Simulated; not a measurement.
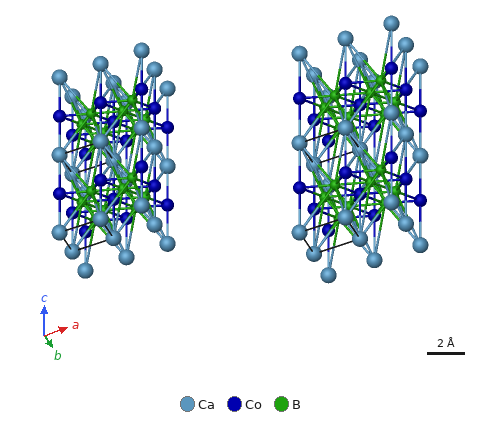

Two geometries of solid CaCoB₂ (a generated structure, set up in P6/mmm) (coarse preliminary run), drawn at one scale. One is the start of a relaxation, the other its converged end. A ball-and-stick model of the cell of the calculation, repeated 2 × 2 × 2 with one cell outlined, seen from a free direction.

Method: DFT PBE, scalar-relativistic, plane waves, PAW. Set-up: plane-wave cutoff 420 eV; k-point mesh 6 × 6 × 4; occupations gaussian; smearing width 0.1 eV; collinear spin; cell and atoms relaxed; force threshold 0.04 eV/Å; at most 70 steps.

Question: Which geometry has the lower energy?

Answer: The right one is the relaxed one. The atoms keep their places relative to the cell (all moves are under 0.005 Å). The drawn cell changes as follows: a = b 3.095 → 3.464 Å (+11.9 %), c 4.545 → 5.239 Å (+15.3 %); the volume changes by +44.4 %. Some distances before and after: B–Ca 2.891 → 3.296 Å, Ca–Ca 3.095 → 3.464 Å, Ca–Co 2.272 → 2.620 Å, B–B 1.787 → 2.000 Å. The space group stays P6/mmm (No. 191). After 6 accepted moves (8 points after the start) the energy has fallen by 828 meV per atom. All forces vanish by symmetry, so only the cell relaxes. The pressure goes from 88.06 to −0.04 GPa. The SCF was repeated twice at an unchanged geometry on a basis and grid sized afresh for the cell, which shifted the energy by 35.7 meV per atom at most. The program noted that the starting moments weren't kept. The run may lie on a higher electronic state than the lowest, so the end point isn't shown to be the ground-state structure. The run took 48 s on 1 thread of Intel(R) Xeon(R) Platinum 8259CL CPU @ 2.50GHz (Skylake/Cascade Lake) (shared host), peak memory 0.41 GiB.
